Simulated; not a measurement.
# The crystal structure of LaCuS₂

LaCuS₂ in the trigonal space group R3̄m, with a = 4.147 Å and c = 17.010 Å. Cell and atoms were relaxed with PBE.

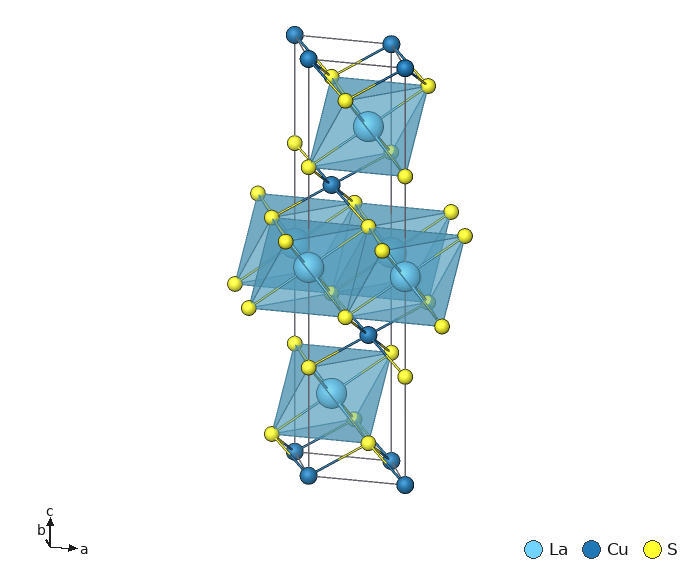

The La atoms sit inside the shaded polyhedra. Thin lines mark the conventional cell. Atoms beyond the cell are drawn where they complete the neighbours of those inside.

Each La has six S neighbours, 2.87 Å away, at the corners of an octahedron. Each Cu has six S neighbours, 2.70 Å away. The LaS₆ octahedra share edges with one another. Each S is bound to three Cu and three La. The bonds link all atoms into one three-dimensional net.

With 3 formula units in a cell of 253.3 Å³ the density is 5.24 g/cm³. This arrangement was built for the calculation; it isn't taken from a measured crystal.

The run (cell relaxation, PBE, LaCuS2, 4 atoms, k-mesh 9×9×9, cutoff 420 eV) took 21 s on 2 threads of Arm Neoverse V1, shared host.
